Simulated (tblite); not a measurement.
## Run report: C8H20AlN, geometry relaxation (part 1 of 2)

The run: geometry relaxation of C8H20AlN. Method and program: GFN2-xTB geometry optimisation, gas phase (tblite 0.8.0).

It belongs to a series of runs on one base structure; here: H on C replaced by nPr.

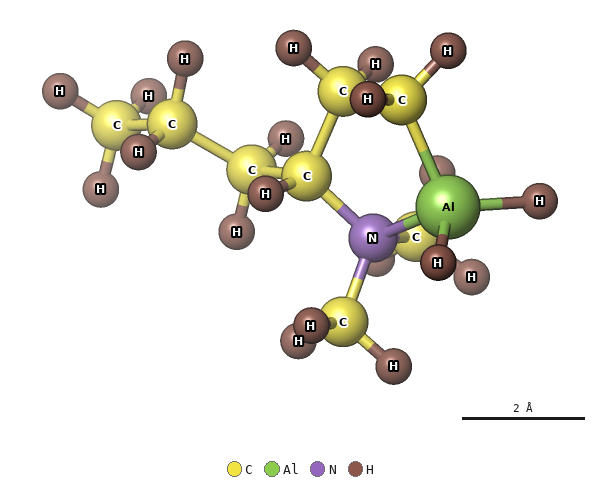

The starting structure (ball-and-stick view, seen at a tilt). Sticks mark near contacts. Bond lengths as drawn: Al–C 1.93 Å, Al–H 1.58 to 1.61 Å, Al–N 1.92 Å, C–C 1.53 to 1.57 Å, C–H 1.10 to 1.13 Å and C–N 1.48 to 1.49 Å.

Input file
```
{"job": {"kind": "relax", "xc": "GFN2-xTB", "basis": "xTB"}, "charge": 0, "multiplicity": 1}
C      3.646500    -0.884400     0.751700
C      2.536100     0.069800     0.263100
C      1.160200    -0.575500     0.434000
C      0.013100     0.317900    -0.169400
C     -0.210200     1.591500     0.698400
C     -1.404200     2.391500     0.160200
Al    -2.567900     0.995500    -0.502500
N     -1.274000    -0.420900    -0.346300
C     -1.644700    -1.287700     0.799700
C     -1.281600    -1.225600    -1.590600
H      3.629700    -1.817500     0.149900
H      4.624300    -0.395300     0.639500
H      3.483100    -1.132200     1.834200
H      2.729400     0.311000    -0.798000
H      2.601100     1.008600     0.870200
H      1.162800    -1.550100    -0.079200
H      0.964400    -0.759900     1.513200
H      0.371800     0.663300    -1.155600
H      0.688900     2.247800     0.670700
H     -0.388800     1.318600     1.758500
H     -1.095300     3.051000    -0.677600
H     -1.873800     2.994000     0.970000
H     -2.969800     1.256800    -2.008600
H     -3.815800     0.753500     0.479000
H     -1.604700    -0.719000     1.760800
H     -2.691400    -1.686400     0.687000
H     -0.972400    -2.159400     0.879800
H     -2.273500    -1.689800    -1.765600
H     -1.034300    -0.595700    -2.483300
H     -0.526900    -2.042700    -1.536300
```

The first line tells a small driver script what to run in tblite; the rest is the geometry in Å.

Command:
```bash
OMP_NUM_THREADS=1 python <driver script> task.json out
```

The program's output
```
step      E/eV     max force
  0    -852.28740    2.758
  1    -852.53134    1.830
  2    -852.71357    0.627
  3    -852.76959    0.529
  4    -852.82848    0.505
  5    -852.85641    0.391
  6    -852.88411    0.337
  7    -852.90128    0.255
  8    -852.91386    0.262
  9    -852.92360    0.269
 10    -852.93289    0.242
 11    -852.94086    0.229
 12    -852.94794    0.177
 13    -852.95419    0.132
 14    -852.95883    0.118
 15    -852.96143    0.113
 16    -852.96285    0.077
 17    -852.96393    0.063
 18    -852.96499    0.075
 19    -852.96602    0.084
 20    -852.96705    0.072
 21    -852.96819    0.073
 22    -852.96952    0.072
 23    -852.97088    0.091
 24    -852.97207    0.080
 25    -852.97307    0.074
 26    -852.97400    0.064
 27    -852.97484    0.059
 28    -852.97545    0.047
 29    -852.97585    0.037
 30    -852.97616    0.035
 31    -852.97647    0.038
 32    -852.97678    0.040
 33    -852.97710    0.045
 34    -852.97747    0.046
 35    -852.97800    0.050
 36    -852.97866    0.058
 37    -852.97924    0.054
 38    -852.97960    0.038
 39    -852.97983    0.025
 40    -852.98003    0.030
 41    -852.98027    0.033
 42    -852.98054    0.035
 43    -852.98083    0.032
 44    -852.98114    0.030
 45    -852.98146    0.038
 46    -852.98178    0.043
 47    -852.98206    0.040
 48    -852.98232    0.038
 49    -852.98262    0.036
 50    -852.98304    0.057
 51    -852.98364    0.071
 52    -852.98437    0.063
 53    -852.98510    0.060
 54    -852.98576    0.059
 55    -852.98644    0.058
 56    -852.98717    0.065
 57    -852.98783    0.053
 58    -852.98834    0.059
 59    -852.98879    0.053
 60    -852.98933    0.056
 61    -852.99003    0.068
 62    -852.99078    0.060
 63    -852.99140    0.048
 64    -852.99196    0.056
 65    -852.99264    0.065
 66    -852.99346    0.085
 67    -852.99431    0.069
 68    -852.99506    0.056
 69    -852.99565    0.058
 70    -852.99631    0.071
 71    -852.99701    0.055
 72    -852.99742    0.046
 73    -852.99789    0.045
 74    -852.99854    0.050
 75    -852.99941    0.067
 76    -853.00031    0.053
 77    -853.00107    0.054
 78    -853.00173    0.054
 79    -853.00240    0.052
 80    -853.00296    0.042
 81    -853.00330    0.033
 82    -853.00351    0.034
 83    -853.00373    0.044
 84    -853.00406    0.046
 85    -853.00442    0.028
 86    -853.00465    0.030
 87    -853.00489    0.034
 88    -853.00518    0.042
 89    -853.00555    0.043
 90    -853.00595    0.044
 91    -853.00632    0.050
 92    -853.00663    0.045
 93    -853.00691    0.032
 94    -853.00716    0.032
 95    -853.00740    0.027
 96    -853.00762    0.026
 97    -853.00784    0.028
 98    -853.00802    0.028
 99    -853.00818    0.026
100    -853.00832    0.021
101    -853.00845    0.023
102    -853.00856    0.026
103    -853.00865    0.020
104    -853.00874    0.015
105    -853.00881    0.016
106    -853.00887    0.013
107    -853.00893    0.017
108    -853.00899    0.021
109    -853.00909    0.021
110    -853.00921    0.025
111    -853.00931    0.017
112    -853.00939    0.017
113    -853.00944    0.014
114    -853.00949    0.016
115    -853.00955    0.016
116    -853.00960    0.012
117    -853.00964    0.012
118    -853.00967    0.009
```

Trajectory as extended XYZ (Å, eV, eV/Å), 7 of the 119 frames kept, from step=0 to step=118
```
30
Properties=species:S:1:pos:R:3:forces:R:3 step=0 energy=-852.28740
C     3.6465   -0.8844    0.7517   -0.2780  -0.1080   0.2820
C     2.5361    0.0698    0.2631    0.4590   0.1710   0.4410
C     1.1602   -0.5755    0.4340   -0.6830   0.2830  -0.0820
C     0.0131    0.3179   -0.1694    0.9110  -0.2960   0.8370
C    -0.2102    1.5915    0.6984    0.4120   0.3910   0.1880
C    -1.4042    2.3915    0.1602   -0.0110   0.2230   0.2870
Al   -2.5679    0.9955   -0.5025   -2.5590   0.9060  -0.4870
N    -1.2740   -0.4209   -0.3463    0.4160  -1.0300  -0.1130
C    -1.6447   -1.2877    0.7997   -0.1100  -0.0460   0.2140
C    -1.2816   -1.2256   -1.5906    0.4780  -0.1290  -0.1540
H     3.6297   -1.8175    0.1499    0.0920   0.5640   0.4930
H     4.6243   -0.3953    0.6395   -0.3410  -0.3030   0.0870
H     3.4831   -1.1322    1.8342    0.2220   0.1430  -1.0340
H     2.7294    0.3110   -0.7980   -0.1870  -0.0150   0.4460
H     2.6011    1.0086    0.8702   -0.1160  -0.6690  -0.5850
H     1.1628   -1.5501   -0.0792    0.0430   0.2410   0.1190
H     0.9644   -0.7599    1.5132    0.1510   0.1560  -0.6200
H     0.3718    0.6633   -1.1556   -0.4300  -0.1690   0.1770
H     0.6889    2.2478    0.6707   -0.1960  -0.6830   0.0770
H    -0.3888    1.3186    1.7585    0.1180   0.0030  -0.5440
H    -1.0953    3.0510   -0.6776    0.0790   0.0880   0.6450
H    -1.8738    2.9940    0.9700    0.6190   0.0440  -0.5210
H    -2.9698    1.2568   -2.0086    0.1580  -0.4530  -0.0250
H    -3.8158    0.7535    0.4790    0.3210  -0.3910  -0.1880
H    -1.6047   -0.7190    1.7608   -0.0650  -0.2710  -0.8570
H    -2.6914   -1.6864    0.6870    0.8680   0.6060  -0.0950
H    -0.9724   -2.1594    0.8798   -0.1520   0.2770  -0.0330
H    -2.2735   -1.6898   -1.7656    0.4390   0.4140   0.2490
H    -1.0343   -0.5957   -2.4833   -0.2910  -0.3120   0.8260
H    -0.5269   -2.0427   -1.5363   -0.3680   0.3640  -0.0270
30
Properties=species:S:1:pos:R:3:forces:R:3 step=20 energy=-852.96705
C     3.6294   -0.8784    0.7469    0.0160  -0.0120   0.0060
C     2.5353    0.0635    0.2618    0.0010   0.0070  -0.0060
C     1.1514   -0.5650    0.4166   -0.0250   0.0020  -0.0140
C     0.0307    0.3159   -0.1494   -0.0190   0.0330   0.0200
C    -0.2026    1.5598    0.7177   -0.0370   0.0280   0.0030
C    -1.3837    2.3932    0.1849   -0.0610  -0.0210  -0.0070
Al   -2.7438    1.0841   -0.5353    0.0340  -0.0630  -0.0110
N    -1.2531   -0.3972   -0.3374   -0.0380   0.0540  -0.0070
C    -1.6230   -1.2390    0.7922    0.0020   0.0240  -0.0170
C    -1.2531   -1.1985   -1.5521    0.0010   0.0080   0.0190
H     3.6273   -1.8015    0.1719   -0.0020  -0.0150  -0.0140
H     4.6053   -0.4124    0.6419    0.0250   0.0040  -0.0040
H     3.4813   -1.1287    1.7948   -0.0050  -0.0020   0.0130
H     2.7075    0.3125   -0.7872    0.0000  -0.0050  -0.0200
H     2.5855    0.9886    0.8364    0.0060   0.0130  -0.0020
H     1.1589   -1.5296   -0.0970    0.0080  -0.0100  -0.0110
H     0.9668   -0.7481    1.4778    0.0280  -0.0200  -0.0140
H     0.3188    0.6636   -1.1491   -0.0040   0.0080   0.0230
H     0.7178    2.1506    0.7311   -0.0090  -0.0310   0.0250
H    -0.4027    1.2470    1.7457   -0.0150  -0.0040  -0.0180
H    -1.0098    3.0583   -0.6120    0.0120  -0.0530   0.0300
H    -1.7018    3.0764    0.9840    0.0160   0.0060  -0.0300
H    -3.0404    1.0272   -2.0707    0.0350   0.0280  -0.0060
H    -3.8937    0.5306    0.3653   -0.0010  -0.0010   0.0140
H    -1.6018   -0.6558    1.7108    0.0170   0.0120  -0.0240
H    -2.6473   -1.5845    0.6440    0.0150   0.0160  -0.0090
H    -0.9668   -2.1088    0.8856   -0.0170   0.0070   0.0480
H    -2.2476   -1.6235   -1.6941   -0.0020   0.0050   0.0250
H    -1.0415   -0.5603   -2.4098    0.0190  -0.0080   0.0250
H    -0.5213   -2.0112   -1.5082   -0.0030  -0.0110  -0.0370
30
Properties=species:S:1:pos:R:3:forces:R:3 step=39 energy=-852.97983
C     3.6382   -0.8813    0.7308    0.0040  -0.0050   0.0000
C     2.5485    0.0625    0.2335    0.0040   0.0000   0.0000
C     1.1625   -0.5629    0.3946   -0.0070  -0.0010  -0.0050
C     0.0264    0.3269   -0.1298   -0.0060   0.0100   0.0040
C    -0.2345    1.5442    0.7632    0.0020   0.0100   0.0170
C    -1.4014    2.3758    0.1988    0.0210   0.0050   0.0080
Al   -2.7456    1.0702   -0.5490    0.0170  -0.0060   0.0000
N    -1.2526   -0.3907   -0.3287    0.0140  -0.0180  -0.0010
C    -1.6322   -1.2111    0.8126    0.0100  -0.0020  -0.0080
C    -1.2472   -1.2002   -1.5369    0.0070  -0.0090   0.0060
H     3.6352   -1.8094    0.1631   -0.0120   0.0000  -0.0100
H     4.6187   -0.4230    0.6281   -0.0040   0.0130  -0.0090
H     3.4839   -1.1239    1.7801   -0.0050   0.0070   0.0020
H     2.7247    0.2972   -0.8185   -0.0150   0.0040  -0.0060
H     2.6038    0.9942    0.7973   -0.0100   0.0080  -0.0030
H     1.1647   -1.5120   -0.1475   -0.0200  -0.0140  -0.0010
H     1.0020   -0.7814    1.4527   -0.0050   0.0150   0.0010
H     0.3049    0.7083   -1.1198   -0.0060  -0.0050  -0.0050
H     0.6822    2.1367    0.8287    0.0080  -0.0030  -0.0090
H    -0.4721    1.2096    1.7753   -0.0010  -0.0090   0.0100
H    -1.0076    2.9798   -0.6368    0.0140   0.0060   0.0070
H    -1.6902    3.1141    0.9566   -0.0160  -0.0060  -0.0050
H    -2.9763    1.0615   -2.0977    0.0150   0.0060   0.0040
H    -3.9149    0.4879    0.3074   -0.0070   0.0000  -0.0140
H    -1.6246   -0.6021    1.7146   -0.0130  -0.0160  -0.0140
H    -2.6525   -1.5661    0.6596    0.0220   0.0070  -0.0070
H    -0.9718   -2.0730    0.9431   -0.0100   0.0040   0.0040
H    -2.2471   -1.6109   -1.6875    0.0070   0.0150   0.0140
H    -1.0140   -0.5675   -2.3931    0.0000  -0.0130   0.0160
H    -0.5289   -2.0248   -1.4880   -0.0080  -0.0030   0.0040
```

Time and hardware: the GFN2-xTB geometry optimisation behind this (30 atoms in its input) took 2.6 s of wall time on one thread of Arm Neoverse N1, with a peak memory of 0.18 GiB. The host was shared, so the time is rough.
